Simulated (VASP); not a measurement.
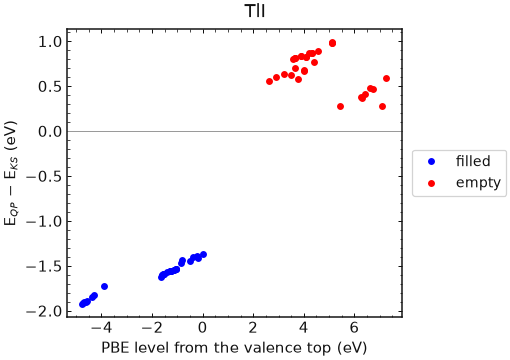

Quasiparticle corrections against the Kohn-Sham levels, at the k points for which they were computed.

System: TlI, space group F-43m (No. 216), 2 atoms in the cell, zincblende type.

```cif
data_structure
_symmetry_space_group_name_H-M 'F-43m'
_symmetry_Int_Tables_number 216
_cell_length_a 7.8866
_cell_length_b 7.8866
_cell_length_c 7.8866
_cell_angle_alpha 90.000
_cell_angle_beta 90.000
_cell_angle_gamma 90.000
_cell_volume 490.54
loop_
_atom_site_label
_atom_site_type_symbol
_atom_site_symmetry_multiplicity
_atom_site_Wyckoff_symbol
_atom_site_fract_x
_atom_site_fract_y
_atom_site_fract_z
_atom_site_occupancy
Tl1 Tl 4 a 0.00000 0.00000 0.00000 1
I1 I 4 d 0.25000 0.25000 0.75000 1
```

Method: G0W0 (first step of an eigenvalue-self-consistent GW0 run) on PBE, plane waves, PAW, 4×4×4 k mesh, 450 eV cutoff, Gaussian smearing of 0.01 eV (VASP).

By how much does GW open the gap?

Answer. The gap on the mesh goes from 2.63 eV in PBE to 4.56 eV, an opening of 1.93 eV.

How is the correction shared between the two band edges?

Answer. The valence top moves by −1.37 eV and the conduction bottom by +0.56 eV.

Would a rigid shift of the empty bands (a scissor) do within 3 eV of the edges?

Answer. A rigid shift does poorly: within 3 eV of the edges the corrections spread by 0.3 eV among the filled and 0.7 eV among the empty levels.

These values hold for 366 empty bands and a screening cutoff of 120 eV on this mesh, not for the basis limit. Spin-orbit coupling is left out, which matters for Tl and I.

The VASP run behind this (2 atoms in its input) took 81 min on one MPI rank of Intel Xeon Platinum 8488C. The command was `mpirun -np 1 vasp_std`. The host was shared with other jobs.
